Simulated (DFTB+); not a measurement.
## Run report: CH₅NSZn, energy and gradient calculation

CH₅NSZn, computed with DFTB2, R-SCC (DFTB+ 25.1).

The geometry comes from this level: GFN2-xTB.

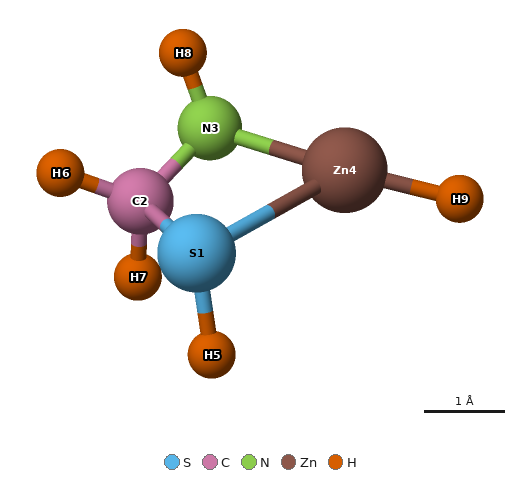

*The input geometry (ball-and-stick view, seen at a tilt; atoms are numbered from 1 in the order of the input). Sticks mark near contacts.*

Input file (dftb_in.hsd):
```
Geometry = GenFormat {
  <<< "geo.gen"
}

Hamiltonian = DFTB {
  SCC = Yes
  SlaterKosterFiles = Type2FileNames {
    Prefix = "slakos/"
    Separator = ""
    Suffix = ".spl"
    LowerCaseTypeName = Yes
  }
  MaxAngularMomentum = {
    S = "d"
    C = "p"
    N = "p"
    Zn = "d"
    H = "s"
  }
  Charge = 0
  MaxSCCIterations = 100
  Mixer = DIIS {}
}

Analysis = {
  PrintForces = Yes
}

Options = {
  WriteResultsTag = Yes
}

InputVersion = 25.1
```

File geo.gen:
```
9 C
S C N Zn H
   1  1      0.469090      1.279390     -0.944300
   2  2      0.902260     -0.374570      0.112970
   3  3     -0.063450     -0.569010      1.063810
   4  4     -1.623920      0.196010      0.293370
   5  5      0.280340      0.698410     -2.123850
   6  5      1.915670     -0.190940      0.471050
   7  5      0.893140     -1.105880     -0.692090
   8  5      0.259870     -0.258690      1.972480
   9  5     -3.032990      0.325270     -0.153450
```

Run on 1 thread of Intel Xeon (Granite Rapids), 32 GiB of memory available, shared host.

Command:
```bash
dftb+ > run.log
```

What the program printed:
```
|  DFTB+ development version (commit: a23bfb2)

Reading input file 'dftb_in.hsd'
Parser version: 14

--------------------------------------------------------------------------------
Reading SK-files:
./slakos/ss.spl
./slakos/sc.spl
./slakos/sn.spl
./slakos/szn.spl
./slakos/sh.spl
./slakos/cc.spl
./slakos/cn.spl
./slakos/czn.spl
./slakos/ch.spl
./slakos/nn.spl
./slakos/nzn.spl
./slakos/nh.spl
./slakos/znzn.spl
./slakos/znh.spl
./slakos/hh.spl
Done.

Processed input in HSD format written to 'dftb_pin.hsd'

Starting initialization...
--------------------------------------------------------------------------------
OpenMP threads:              1
Chosen random seed:          177982958
Current stacksize:           unlimited
Mode:                        Static calculation
Self consistent charges:     Yes
SCC-tolerance:                 0.100000E-04
Max. scc iterations:                    100
Shell resolved Hubbard:      No
Spin polarisation:           No
Nr. of up electrons:            16.000000
Nr. of down electrons:          16.000000
Periodic boundaries:         No
Electronic solver:           Relatively robust
Mixer:                       DIIS mixer
Mixing parameter:                  0.200000
Nr. of chrg. vectors to mix:              6
Max. SCC-cycles:                        100
Electronic temperature:              0.100000E-07 H      0.272114E-06 eV
Initial charges:             Set automatically (system chrg:   0.000E+00)
Included shells:             S:  s, p, d
                             C:  s, p
                             N:  s, p
                            Zn:  s, p, d
                             H:  s
Extra options:
                             Mulliken analysis
                             Force calculation
Force type                   original

--------------------------------------------------------------------------------

***  Geometry step: 0

 iSCC Total electronic   Diff electronic      SCC error
    1   -0.12862078E+02    0.00000000E+00    0.66134276E+00
    2   -0.12855473E+02   -0.12862078E+02    0.72653901E+00
    3   -0.12869507E+02    0.66049688E-02    0.39127044E+00
    4   -0.12877046E+02   -0.14034076E-01    0.14649965E+00
    5   -0.12878180E+02   -0.75388807E-02    0.84083127E-01
    6   -0.12878767E+02   -0.11345486E-02    0.33920331E-01
    7   -0.12878942E+02   -0.58657068E-03    0.47428494E-03
    8   -0.12878942E+02   -0.17542959E-03    0.19955361E-03
    9   -0.12878942E+02   -0.30362196E-07    0.14933032E-04
   10   -0.12878942E+02   -0.44609116E-08    0.82811539E-05

Total Energy:                      -12.6621061022 H         -344.5534 eV
Extrapolated to 0K:                -12.6621061022 H         -344.5534 eV
Total Mermin free energy:          -12.6621061022 H         -344.5534 eV
Force related energy:              -12.6621061022 H         -344.5534 eV

--------------------------------------------------------------------------------
--------------------------------------------------------------------------------
--------------------------------------------------------------------------------
Missing                                +       0.01 (100.0%)       0.01 (100.0%)
Total                                  =       0.01 (100.0%)       0.01 (100.0%)
--------------------------------------------------------------------------------
```

File detailed.out:
```
Fermi distribution function

Calculation with static geometry

********************************************************************************
 iSCC Total electronic   Diff electronic      SCC error
   10   -0.12878942E+02   -0.44609116E-08    0.82811539E-05
********************************************************************************

 Total charge:     0.00000000

 Atomic gross charges (e)
 Atom           Charge
    1      -0.26636173
    2       0.08750297
    3      -0.40671234
    4       0.41444918
    5       0.13128399
    6       0.04949503
    7       0.04068688
    8       0.16997223
    9      -0.22031620

Nr. of electrons (up):     32.00000000
Atom populations (up)
 Atom       Population
    1       6.26636173
    2       3.91249703
    3       5.40671234
    4      11.58555082
    5       0.86871601
    6       0.95050497
    7       0.95931312
    8       0.83002777
    9       1.22031620

l-shell populations (up)
 Atom Sh.   l       Population
    1   1   0       1.83014817
    1   2   1       4.40717840
    1   3   2       0.02903516
    2   1   0       1.23127964
    2   2   1       2.68121739
    3   1   0       1.45957564
    3   2   1       3.94713670
    4   1   0       0.99447680
    4   2   1       0.68402591
    4   3   2       9.90704810
    5   1   0       0.86871601
    6   1   0       0.95050497
    7   1   0       0.95931312
    8   1   0       0.83002777
    9   1   0       1.22031620

Orbital populations (up)
 Atom Sh.   l   m       Population  Label
    1   1   0   0       1.83014817  s
    1   2   1  -1       1.42669679  p_y
    1   2   1   0       1.20968075  p_z
    1   2   1   1       1.77080086  p_x
    1   3   2  -2       0.00535416  d_xy
    1   3   2  -1      -0.00057030  d_yz
    1   3   2   0       0.00614674  d_z2
    1   3   2   1       0.00747067  d_xz
    1   3   2   2       0.01063389  d_x2-y2
    2   1   0   0       1.23127964  s
    2   2   1  -1       0.85659318  p_y
    2   2   1   0       0.90385701  p_z
    2   2   1   1       0.92076720  p_x
    3   1   0   0       1.45957564  s
    3   2   1  -1       1.66793467  p_y
    3   2   1   0       1.05350428  p_z
    3   2   1   1       1.22569775  p_x
    4   1   0   0       0.99447680  s
    4   2   1  -1       0.17558528  p_y
    4   2   1   0       0.17092836  p_z
    4   2   1   1       0.33751228  p_x
    4   3   2  -2       1.98606937  d_xy
    4   3   2  -1       1.99594456  d_yz
    4   3   2   0       1.98990913  d_z2
    4   3   2   1       1.97278006  d_xz
    4   3   2   2       1.96234498  d_x2-y2
    5   1   0   0       0.86871601  s
    6   1   0   0       0.95050497  s
    7   1   0   0       0.95931312  s
    8   1   0   0       0.83002777  s
    9   1   0   0       1.22031620  s

Fermi level:                        -0.1319947830 H           -3.5918 eV
Band energy:                       -12.3351114177 H         -335.6555 eV
TS:                                  0.0000000000 H            0.0000 eV
Band free energy (E-TS):           -12.3351114177 H         -335.6555 eV
Extrapolated E(0K):                -12.3351114177 H         -335.6555 eV
Input / Output electrons (q):     32.0000000000     32.0000000000

Energy H0:                         -12.8957514093 H         -350.9113 eV
Energy SCC:                          0.0168090671 H            0.4574 eV
Total Electronic energy:           -12.8789423422 H         -350.4539 eV
Repulsive energy:                    0.2168362400 H            5.9004 eV
Total energy:                      -12.6621061022 H         -344.5534 eV
Extrapolated to 0:                 -12.6621061022 H         -344.5534 eV
Total Mermin free energy:          -12.6621061022 H         -344.5534 eV
Force related energy:              -12.6621061022 H         -344.5534 eV

Non-constrained calculation

SCC converged

Total Forces
    1     -0.001729799916      0.006275533625      0.012877581359
    2      0.009415644852      0.012582157965     -0.016753286341
    3     -0.021479525012      0.004694240134     -0.003035078892
    4     -0.004290572862     -0.006893246435      0.005529421567
    5     -0.001233443144     -0.004988804159     -0.013519179098
    6      0.009847443981     -0.003947734786      0.006495979042
    7      0.003747371089     -0.012418780222     -0.009210402517
    8      0.000895844143      0.002793585231      0.016745072168
    9      0.004827036869      0.001903048648      0.000869892714

Maximal derivative component:        0.214795E-01 au

Dipole moment:    0.35361171   -0.26320982    0.06753009 au
Dipole moment:    0.89879139   -0.66901267    0.17164439 Debye
```

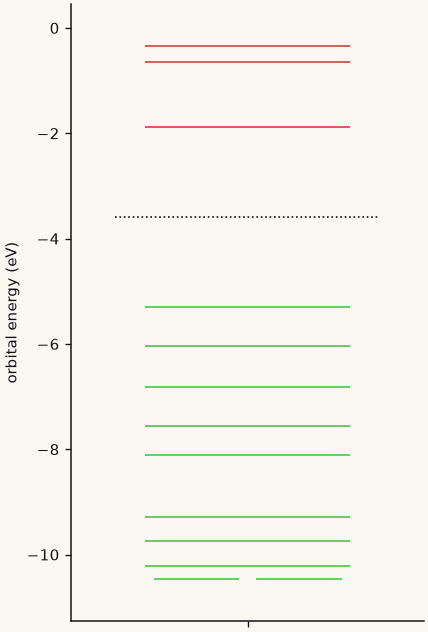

*Orbital energies near the frontier; the dotted line parts filled from empty levels, and levels within 0.02 eV of each other stand side by side.*

Highest filled −5.30 eV, lowest empty −1.88 eV, 3.42 eV apart.

Key numbers:

| quantity | value |
| --- | --- |
| outcome | converged |
| Mermin free energy | −12.662106 hartree |
| basis functions | 31 |
| largest force | 1.181 eV/Å |
| HOMO | −5.30 eV |
| LUMO | −1.88 eV |
| dipole moment | 1.13 D |
| peak memory | 0.071 GiB |

Settings noted for this run: mixer.

Time and hardware: the DFTB+ run behind this (9 atoms in its input) took 0.1 s of wall time on one thread of Intel Xeon 6975P-C (Granite Rapids). The machine was shared with other jobs.
